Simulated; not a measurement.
# Pd(111) / 1 layer Ir(111) / Pd(111): conductance against the functional

Wanted: the least effort in the functional that serves for the transmission of Pd(111) / 1 layer Ir(111) / Pd(111).

Program: an electronic-structure code. Level of theory: plane-wave DFT, LDA, PAW files; ballistic transport by layer matching (Landauer), zero bias, in the first sound run; inputs show where later runs differ. Results are calculated unless marked as measured.

## (1) The structure

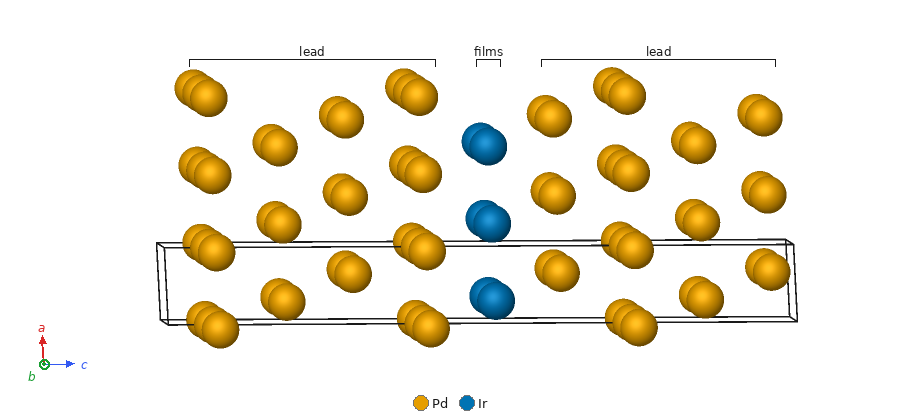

The cell as given, from the side, with the c axis across the page (palladium orange, iridium blue). 3×2×1 cells are drawn. Some periodic images of atoms are drawn too.

The cell holds 9 atoms: 8 Pd and 1 Ir. Its edges and angles: a = 2.751 Å, b = 2.751 Å, c = 20.126 Å, α = 90.0°, β = 90.0°, γ = 120.0°. It derives from Pd and Ir. Regions: lead, 8 atoms (8 Pd); films, 1 atom (1 Ir). The structure is stacked along c, and the current runs across the ab planes.

## (2) Rung 1

This rung of a ladder sets the functional to lda, with a cutoff of 420 eV. Energies from -0.27 to 0.27 eV in steps of 0.036 eV cover the slope of the Fermi function at 300 K, so the program can form a conductance.

input.yaml reads:

```yaml
crystal:
  lattice:
    - [2.7505039575, 0.0, 0.0]
    - [-1.3752519787, 2.3820063004, 0.0]
    - [0.0, 0.0, 20.1258245309]
  atoms:
    - { symbol: Pd, position: [0.0, 0.0, 0.0557934179] }
    - { symbol: Pd, position: [0.3333333333, 0.6666666667, 0.1673802537] }
    - { symbol: Pd, position: [0.6666666667, 0.3333333333, 0.2789670895] }
    - { symbol: Pd, position: [0.0, 0.0, 0.3905539253] }
    - { symbol: Ir, position: [0.3333333333, 0.6666666667, 0.5] }
    - { symbol: Pd, position: [0.6666666667, 0.3333333333, 0.6094460747] }
    - { symbol: Pd, position: [0.0, 0.0, 0.7210329105] }
    - { symbol: Pd, position: [0.3333333333, 0.6666666667, 0.8326197463] }
    - { symbol: Pd, position: [0.6666666667, 0.3333333333, 0.9442065821] }
kpoints:
  mp_grid: { grid: [13, 13, 2] }
hamiltonian:
  xc: lda
scf:
  occupations: { method: fermi_dirac, width: 0.1 }
output:
  transmission:
    leads: [[0, 1]]
    kmesh: [20, 20]
    e_range: [-0.27, 0.27]
    de: 0.036
```

The run is started by

```
$ dft run input.yaml --threads 4 --pin off --max-ram 8192MiB --backend cpu --events-out ev --progress --plain --runs-dir out
```

Numbers of over 12 decimals in the logs are rounded to 6 here.

The program printed:

```text
Engine: dft, x86_64-unknown-linux-gnu
Pseudopotentials: kind: paw
Pseudopotential: Pd, paw, valence charge 18, recommended cutoff 420 eV (normal), Pd.paw
Pseudopotential: Ir, paw, valence charge 17, recommended cutoff 420 eV (normal), Ir.paw
Functional definition: SPW92
  exchange = slater_x
  correlation = pw_c
Crystal: 9 atoms, lattice volume = 131.859 Å³
Basis set: ecut = 420 eV, 2605 PW (Γ)
Bands: 97, of which v1, the nominal top of the filled ones, is band 81 counted from 1 (80 counted from 0)
Symmetry: 12 space group operations
Space group: P-3m1 (ITA 164), of the structure as read, at distance tolerance 5.1e-5 Å
k-points: 42 of 338
Non-local potential: Pd, projectors of the file, l = 0: 2, l = 1: 2, l = 2: 2, l = 3: 1
Non-local potential: Ir, projectors of the file, l = 0: 3, l = 1: 2, l = 2: 2, l = 3: 1
PAW form: soft (Blöchl's): semilocal exchange-correlation on the pseudo side does not see the compensation charge
PAW frozen core: Pd, regenerated for the run's functional, and the local potential with it (the file was generated under x = pbe(κ = 0.804, μ = 0.219515), c = pbe(β = 0.066725))
PAW frozen core: Ir, regenerated for the run's functional, and the local potential with it (the file was generated under x = pbe(κ = 0.804, μ = 0.219515), c = pbe(β = 0.066725))
PAW one-centre angular grid: Pd, 590 points (default); XC on 64 Gauss nodes
PAW one-centre angular grid: Ir, 590 points (default); XC on 64 Gauss nodes
Initial density: superposition of atomic densities (neutral atoms: chi_scale 0, normalization atom), corrected by the library's trained network
Initial wavefunctions: pseudopotential atomic-orbital guess
Functional: x = slater, c = lda
SCF iter   1: F=—  HF=-66420.145745 eV  |F-HF|=—  |Δ(HF+E_count)|=         —  Δρ=2.41e-2  dr2=1.19e1  ethr=1.77e-3  ⟨swp⟩=5.6  Hψ=14432  notcnv=0  defer=101
preconditioner: auto → Kerker (q_TF=auto, 2.821 Å⁻¹)  [metal: Δε(μ)=0.005 eV  Ē_g=8.662 eV  σ=0.100 eV  W_gap=0.01  n_scr=60 (ndim 8)  ℏωp=30.5 eV  f_vac=0.000  D(μ)=16.41/eV (n_scr^D=234)]
SCF iter   2: F=—  HF=-66420.066058 eV  |F-HF|=—  |Δ(HF+E_count)|=   7.97e-2  Δρ=1.03e-2  dr2=3.41e0  ethr=1.77e-3  ⟨swp⟩=1.0  Hψ=4706  notcnv=0  defer=100
SCF iter   3: F=—  HF=-66420.041073 eV  |F-HF|=—  |Δ(HF+E_count)|=   2.50e-2  Δρ=2.29e-3  dr2=3.75e-1  ethr=1.77e-3  ⟨swp⟩=1.0  Hψ=3841  notcnv=0  defer=100
SCF iter   4: F=—  HF=-66420.037862 eV  |F-HF|=—  |Δ(HF+E_count)|=   3.21e-3  Δρ=7.20e-4  dr2=1.44e-2  ethr=2.33e-4  ⟨swp⟩=1.0  Hψ=3841  notcnv=0  defer=110
SCF iter   5: F=—  HF=-66420.037468 eV  |F-HF|=—  |Δ(HF+E_count)|=   3.93e-4  Δρ=2.30e-4  dr2=1.51e-3  ethr=8.93e-6  ⟨swp⟩=1.0  Hψ=3841  notcnv=0  defer=110
SCF iter   6: F=—  HF=-66420.037453 eV  |F-HF|=—  |Δ(HF+E_count)|=   1.53e-5  Δρ=7.09e-5  dr2=2.14e-5  ethr=9.36e-7  ⟨swp⟩=1.0  Hψ=3841  notcnv=0  defer=110
SCF iter   7: F=—  HF=-66420.037429 eV  |F-HF|=—  |Δ(HF+E_count)|=   2.43e-5  Δρ=2.31e-5  dr2=4.33e-6  ethr=1.33e-8  ⟨swp⟩=1.3  Hψ=4246  notcnv=0  defer=125
SCF iter   8: F=—  HF=-66420.037428 eV  |F-HF|=—  |Δ(HF+E_count)|=   1.95e-7  Δρ=5.43e-6  dr2=1.43e-7  ethr=2.69e-9  ⟨swp⟩=1.0  Hψ=3841  notcnv=0  defer=125
SCF iter   9: F=-66420.037428 eV  HF=-66420.037428 eV  |F-HF|=8.18e-8  |Δ(HF+E_count)|=   1.66e-8  Δρ=2.28e-6  dr2=8.30e-8  ethr=6.21e-11  ⟨swp⟩=7.5  Hψ=10581  notcnv=0
SCF 1 converged in 9 iterations: F = -66420.037428 eV  dr2 = 8.30e-8
  greatest PAW one-centre occupation: 1.000 electrons in one spin orbital (limit 2), on the Ir atom at site 4 (counted from 0), in its partial waves of l = 0
transmission: 142 of 1408 steps passed
transmission: 282 of 1408 steps passed
[...]
transmission: 1408 of 1408 steps passed
SCF converged after 9 iterations
Free energy (F): -66420.037428 eV
Harris-Foulkes:  -66420.037428 eV  (|F-HF|=8.18e-8)
Internal energy: -66419.540644 eV  (E = F + TS)
E sigma→0 (E₀):  -66419.789036 eV
Entropy (-TS):   -0.496784 eV (-55.198 meV/atom)
Fermi energy:    20.218430 eV
--- Per-component energies (eV) ---
  E_band       = -1216.916241
  E_kinetic    = 4728.728547
  E_local      = -15066.876231  (includes V_loc(G=0)·N_el)
  E_nonlocal   = 1862.384207
  E_hartree    = 6070.173257
  E_xc         = -1607.694833
  E_vxc        = -1990.324977  (∫ρ·V_xc dr)
  E_paw        = -37934.240455  (= ΣΔE_a)
  E_vpaw       = -2891.175138  (= ΣTr[D̂ρ^β])
  E_aug_tail   = 0.001768  (compensation charges beyond the density's cutoff)
  E_ewald      = -24477.874376
  E_core_change = 5.857472  (= ΣΔE_core)
  E_smearing   = -0.496784  (= −TS)
  E_closure    = 0.000000  (closes the sum)
  Σ components = -66420.037428   (vs F -66420.037428, Δ=0.00e0)
--- Band table (eV; the first three rows and the last of 42) ---
  k-point 0: bands = [... 77 lower, 18.9297, 19.0273, 19.0273, 19.4459, 19.4459, 19.6919, 19.6919, 20.0733, ... 12 higher]
  k-point 1: bands = [... 77 lower, 19.1092, 19.1092, 19.2745, 19.3223, 19.3223, 19.3942, 19.8038, 19.8038, ... 12 higher]
  k-point 2: bands = [... 77 lower, 19.0033, 19.0629, 19.1500, 19.1657, 19.3511, 19.3916, 19.8004, 19.8673, ... 12 higher]
  k-point 41: bands = [... 77 lower, 19.9894, 20.0137, 20.1593, 20.5527, 24.7616, 24.9366, 25.4889, 25.5358, ... 12 higher]
--- Transmission ---
  basis      : 55 plane waves across, 32 finite elements along
  points     : 44, standing for a mesh of 20 x 20
  filling    : by the input's occupations and mesh, since the crystals that have channels conduct as metals do. If one of these is a semiconductor, that mesh has misplaced its level
  energies   : 16 from -0.270000 to 0.270000 eV about the Fermi level, 0.036000 eV apart; the leads are filled to 0.000000 eV, and channels, transmission and decay are at 0.018000 eV
  crystal 0  : Pd1, at the sites [0, 1], period 2.2458 Å, over 17.97 Å; its Hamiltonian steps by up to 1.8 meV
    offset         : up to 0.0000 Å between an atom of the period and one for which it stands
    filled         : 40.3 meV over the level at which it is neutral
    channels       : 1.307500e0 a spin
    conductance    : 1.6246e15 S/m² at 300 K; may be off by some 0.0 % by where its bands' edges are placed, 5.3 % from the k-mesh, 13.1 % from the distance to neutral
    slowest decay  : 0.1713 /Å at (0.3500, 0.3000)
  junction   : crystal 0 to crystal 0, 0.70 to 18.58 Å
    transmission   : 7.165349e-1 a spin
    conductance    : 9.1605e14 S/m² at 300 K (9.1212e14 on every other point, 9.1037e14 on every other energy)
    error estimate : 0.6 % from the energy spacing and 1.6 % from band edges of the leads and from resonances (wavevectors taken as independent; lower de), 5.9 % from the k-mesh, 2.2 % from the steps of its leads' Hamiltonians or their offsets (lay more layers), 12.5 % from the distance to neutral
    resistance     : 4.7626e-4 Ω µm² beyond half of each lead's own
```

Wall time 33 s (4 threads of Intel Xeon Platinum 8375C at 2.90GHz (Ice Lake), shared host); peak memory 0.81 GiB.

The column dr2 measures how far the density is from self-consistency, as an energy; F and HF (Harris–Foulkes) agree once it is small.

This step gave:

- free energy: -66420.0374 eV
- energy at zero smearing: -66419.7890 eV
- Fermi energy: 20.22 eV
- cell area: 6.552 Å²
- step of the lead's potential: 1.8 meV
- ballistic conductance of the lead: 1.62e15 S/m²
- estimated errors of the lead's conductance: 0, 5.3, 13.1 % (band edges, k-mesh, distance from neutral)
- lead conductance per cell: 1.374 G₀
- conductance of the junction: 9.16e14 S/m²
- junction conductance per cell: 0.7746 G₀
- estimated errors of the junction's conductance: 0.6, 1.6, 5.9, 2.2, 12.5 % (energy step, band edges, k-mesh, leads' steps, distance from neutral)
- area resistance that the stack adds (contact term taken off, spin by spin): 0.4763 fΩ m²

Per spin. Table of transmission, zone mean by energy, zero at the Fermi level:

```
energy (eV)  transmission, zone mean
     -0.270                     1.25
     -0.234                     1.28
     -0.198                     1.23
     -0.162                     1.23
     -0.126                     1.17
     -0.090                     1.04
     -0.054                    0.899
     -0.018                    0.795
      0.018                    0.717
      0.054                    0.691
      0.090                    0.674
      0.126                    0.647
      0.162                    0.541
      0.198                    0.536
      0.234                    0.494
      0.270                    0.463
```

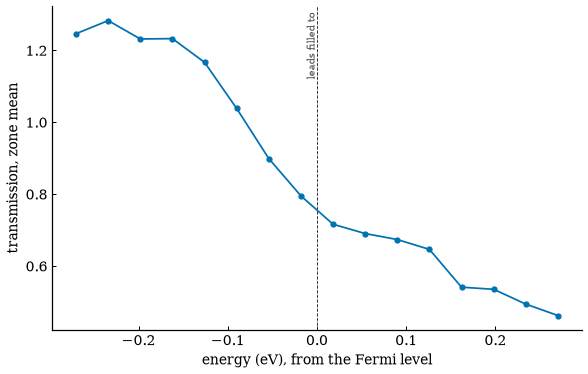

Transmission, zone mean, plotted against energy.

Per spin. The open channels, zone mean, lead by energy, zero at the Fermi level:

```
energy (eV)  open channels, zone mean, lead
     -0.270                            1.95
     -0.234                            2.00
     -0.198                            2.16
     -0.162                            2.22
     -0.126                            2.06
     -0.090                             1.8
     -0.054                            1.67
     -0.018                            1.41
      0.018                            1.31
      0.054                            1.13
      0.090                           0.932
      0.126                           0.887
      0.162                           0.873
      0.198                           0.873
      0.234                           0.647
      0.270                           0.497
```

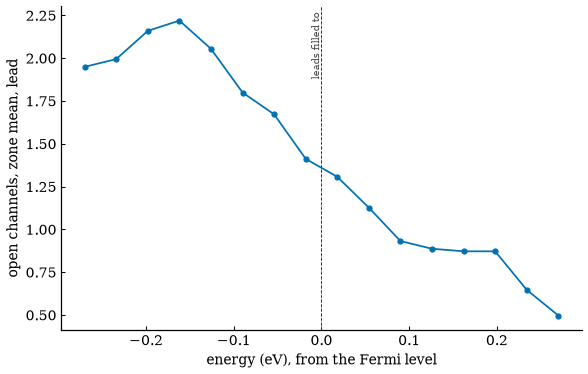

Open channels, zone mean, lead against energy.

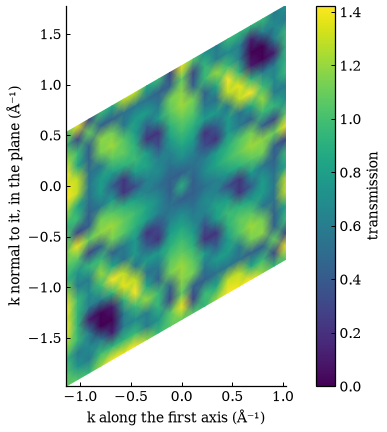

Transmission over k1 and k2. At -0.0180 eV from the Fermi level (the log's summary may quote the solved energy on the other side of it).

The lead's potential steps by 1.8 meV from period to period, small in itself. The program estimates the junction's conductance to 5.9 % from the k-mesh, 12 % from the leads' distance from neutral and 2.2 % from their steps.

By hand: 1/G − 1/G_lead = 1/0.9161 − 1/1.625 = 0.476 fΩ m² with G in 10¹⁵ S/m².

## (3) Rung 2

This rung of a ladder sets the functional to pbesol, with a cutoff of 420 eV.

This step: plane-wave DFT, PBEsol, PAW files; ballistic transport by layer matching (Landauer), zero bias.

Changes to input.yaml since step 2:

```diff
@@ -18,3 +18,3 @@
 hamiltonian:
-  xc: lda
+  xc: pbesol
 scf:
```

The program printed:

```text
[...]
Crystal: 9 atoms, lattice volume = 131.859 Å³
Basis set: ecut = 420 eV, 2605 PW (Γ)
Bands: 97, of which v1, the nominal top of the filled ones, is band 81 counted from 1 (80 counted from 0)
Symmetry: 12 space group operations
[...]
k-points: 42 of 338
[...]
--- Transmission ---
  basis      : 55 plane waves across, 32 finite elements along
  points     : 44, standing for a mesh of 20 x 20
[...]
filled         : 40.9 meV over the level at which it is neutral
    channels       : 1.307500e0 a spin
[...]
slowest decay  : 0.1707 /Å at (0.3500, 0.3000)
  junction   : crystal 0 to crystal 0, 0.70 to 18.58 Å
    transmission   : 7.164806e-1 a spin
[...]
resistance     : 4.7698e-4 Ω µm² beyond half of each lead's own
[key lines of the parts left out:]
SCF converged after 9 iterations
Free energy (F): -67052.286722 eV
Fermi energy:    20.411623 eV
```

The job ended after 29 s (4 threads; peak memory 0.82 GiB).

Numbers from this step:

| Property | Result |
| --- | --- |
| free energy | -67052.2867 eV |
| energy at zero smearing | -67052.0389 eV |
| Fermi energy | 20.41 eV |
| estimated errors of the lead's conductance | 0, 5.2, 13.3 % (band edges, k-mesh, distance from neutral) |
| lead conductance per cell | 1.367 G₀ |
| conductance of the junction | 9.13e14 S/m² |
| junction conductance per cell | 0.7719 G₀ |
| estimated errors of the junction's conductance | 0.2, 0.1, 5.8, 3.7, 12.6 % (energy step, band edges, k-mesh, leads' steps, distance from neutral) |
| area resistance that the stack adds (contact term taken off, spin by spin) | 0.4770 fΩ m² |

The conductance of the junction is 9.1e14 S/m², 0.34 % under the 9.2e14 S/m² of the last finished run, within the error estimates, leads' steps apart, of 12 and 13 %.

## (4) Rung 3

This rung of a ladder sets the functional to pbe, with a cutoff of 420 eV.

This step: plane-wave DFT, PBE, PAW files; ballistic transport by layer matching (Landauer), zero bias.

Changes to input.yaml since step 3:

```diff
@@ -18,3 +18,3 @@
 hamiltonian:
-  xc: pbesol
+  xc: pbe
 scf:
```

The program printed:

```text
[...]
Crystal: 9 atoms, lattice volume = 131.859 Å³
Basis set: ecut = 420 eV, 2605 PW (Γ)
Bands: 97, of which v1, the nominal top of the filled ones, is band 81 counted from 1 (80 counted from 0)
Symmetry: 12 space group operations
[...]
k-points: 42 of 338
[...]
--- Transmission ---
  basis      : 55 plane waves across, 32 finite elements along
  points     : 44, standing for a mesh of 20 x 20
[...]
filled         : 41.1 meV over the level at which it is neutral
    channels       : 1.307500e0 a spin
[...]
slowest decay  : 0.1711 /Å at (0.3500, 0.3000)
  junction   : crystal 0 to crystal 0, 0.70 to 18.58 Å
    transmission   : 7.145367e-1 a spin
[...]
resistance     : 4.7910e-4 Ω µm² beyond half of each lead's own
[key lines of the parts left out:]
SCF converged after 9 iterations
Free energy (F): -67718.070191 eV
Fermi energy:    20.574882 eV
```

The job ended after 25 s (4 threads; peak memory 0.83 GiB; 83 s of CPU time).

This step gave:

- free energy: -67718.0702 eV
- energy at zero smearing: -67717.8247 eV
- Fermi energy: 20.57 eV
- step of the lead's potential: 1.9 meV
- ballistic conductance of the lead: 1.59e15 S/m²
- estimated errors of the lead's conductance: 0, 5.1, 13.6 % (band edges, k-mesh, distance from neutral)
- lead conductance per cell: 1.346 G₀
- conductance of the junction: 9.03e14 S/m²
- junction conductance per cell: 0.7635 G₀
- estimated errors of the junction's conductance: 0.1, 2.3, 5.8, 2.6, 12.2 % (energy step, band edges, k-mesh, leads' steps, distance from neutral)
- area resistance that the stack adds (contact term taken off, spin by spin): 0.4791 fΩ m²

Per spin. Table of transmission, zone mean by energy, zero at the Fermi level:

```
energy (eV)  transmission, zone mean
     -0.270                     1.19
     -0.234                     1.24
     -0.198                     1.21
     -0.162                     1.21
     -0.126                     1.14
     -0.090                     1.03
     -0.054                    0.884
     -0.018                    0.778
      0.018                    0.715
      0.054                    0.685
      0.090                    0.668
      0.126                    0.635
      0.162                    0.535
      0.198                    0.531
      0.234                    0.479
      0.270                    0.454
```

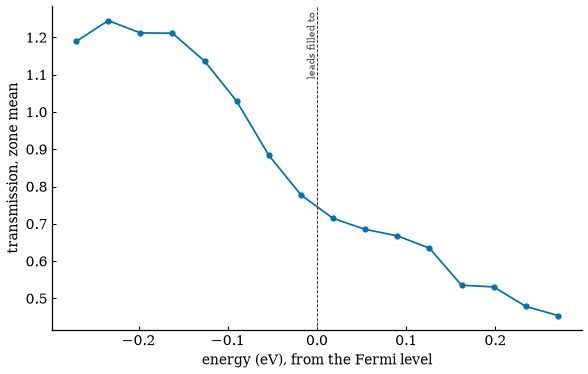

Transmission, zone mean against energy.

The conductance of the junction is 9.0e14 S/m², 1.1 % under the 9.1e14 S/m² of the last finished run, within the error estimates, leads' steps apart, of 13 and 12 %.

## (5) Rung 4

This rung of a ladder sets the functional to rpbe, with a cutoff of 420 eV.

This step: plane-wave DFT, RPBE, PAW files; ballistic transport by layer matching (Landauer), zero bias.

Changes to input.yaml since step 4:

```diff
@@ -18,3 +18,3 @@
 hamiltonian:
-  xc: pbe
+  xc: rpbe
 scf:
```

The program printed:

```text
[...]
Crystal: 9 atoms, lattice volume = 131.859 Å³
Basis set: ecut = 420 eV, 2605 PW (Γ)
Bands: 97, of which v1, the nominal top of the filled ones, is band 81 counted from 1 (80 counted from 0)
Symmetry: 12 space group operations
[...]
k-points: 42 of 338
[...]
--- Transmission ---
  basis      : 55 plane waves across, 32 finite elements along
  points     : 44, standing for a mesh of 20 x 20
[...]
filled         : 41.1 meV over the level at which it is neutral
    channels       : 1.307500e0 a spin
[...]
slowest decay  : 0.1714 /Å at (0.3500, 0.3000)
  junction   : crystal 0 to crystal 0, 0.70 to 18.58 Å
    transmission   : 7.122384e-1 a spin
[...]
resistance     : 4.8137e-4 Ω µm² beyond half of each lead's own
[key lines of the parts left out:]
SCF converged after 9 iterations
Free energy (F): -67793.087346 eV
Fermi energy:    20.671932 eV
```

Run time: 24 s. Hardware: 4 threads; peak memory 0.83 GiB.

Numbers from this step:

* free energy: -67793.0873 eV
* energy at zero smearing: -67792.8427 eV
* Fermi energy: 20.67 eV
* ballistic conductance of the lead: 1.58e15 S/m²
* estimated errors of the lead's conductance: 0, 5.1, 13.9 % (band edges, k-mesh, distance from neutral)
* lead conductance per cell: 1.336 G₀
* conductance of the junction: 8.98e14 S/m²
* junction conductance per cell: 0.7590 G₀
* estimated errors of the junction's conductance: 0.4, 0.3, 5.9, 6.8, 12 % (energy step, band edges, k-mesh, leads' steps, distance from neutral)
* area resistance that the stack adds (contact term taken off, spin by spin): 0.4814 fΩ m²

The conductance of the junction is 9.0e14 S/m², 0.59 % under the 9.0e14 S/m² of the last finished run, within the error estimates, leads' steps apart, of 12 and 12 %.

(Continued in part 2 of 2.)

[Logs are printed without paths, hosts, clocks, repeated set-up lines and the standing remarks that a program may print on its own settings, such as how far it seeks lower states.]

[Hosts, paths, dates, database ids (printed as entryN), source tags and the programs' standing remarks are cut or masked in the printed files.]
